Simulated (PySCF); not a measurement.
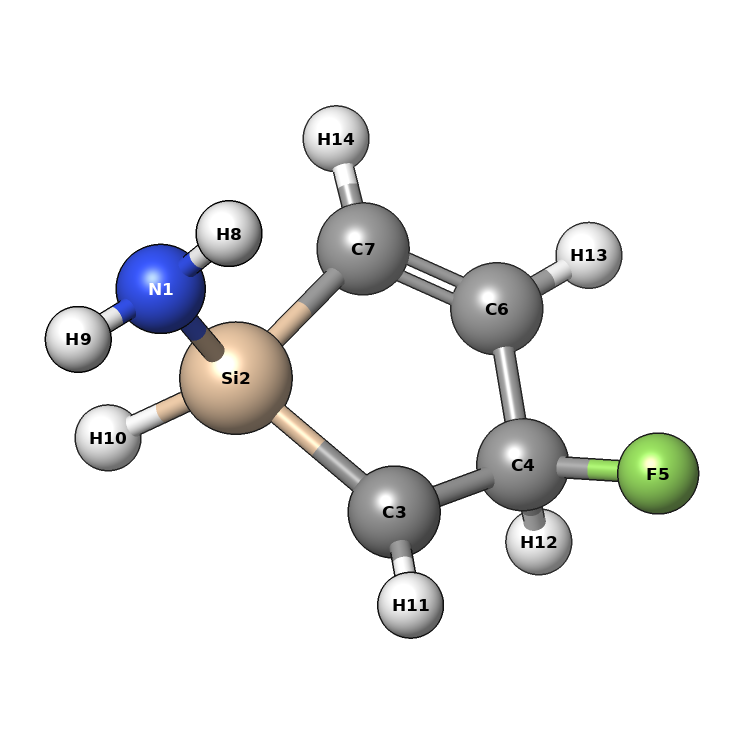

Charge 0, doublet. The computed structure is the end point of a GFN2-xTB optimisation. No frequency run is at hand to confirm it as a minimum. Properties computed with UKS B3LYP, pcH-1 on C F H N Si, non-relativistic (PySCF 2.14.0).

Give the isotropic hyperfine couplings (Fermi-contact term alone) of N1, Si2, C3, C4, F5, C6, C7, H8, H9, H10, H11, H12, H13, H14.

| atom | isotope | a_iso (MHz) |
| --- | --- | --- |
| N1 | 14N | 3.3 |
| Si2 | 29Si | 33.0 |
| C3 | 13C | 78.9 |
| C4 | 13C | −24.3 |
| F5 | 19F | 103.8 |
| C6 | 13C | 14.0 |
| C7 | 13C | −0.9 |
| H8 | 1H | −1.7 |
| H9 | 1H | −1.5 |
| H10 | 1H | 28.6 |
| H11 | 1H | −56.8 |
| H12 | 1H | 92.9 |
| H13 | 1H | −3.7 |
| H14 | 1H | −1.1 |

The geometry is semi-empirical. Around Si such bond lengths and angles can be off by a tenth of an ångström or more and by several degrees, and values that hang on the shape move with them.

The PySCF run behind this (14 atoms in its input) needed 33 s on one thread of AMD EPYC 9B45, with a peak memory of 0.93 GiB. The host was shared with other jobs.
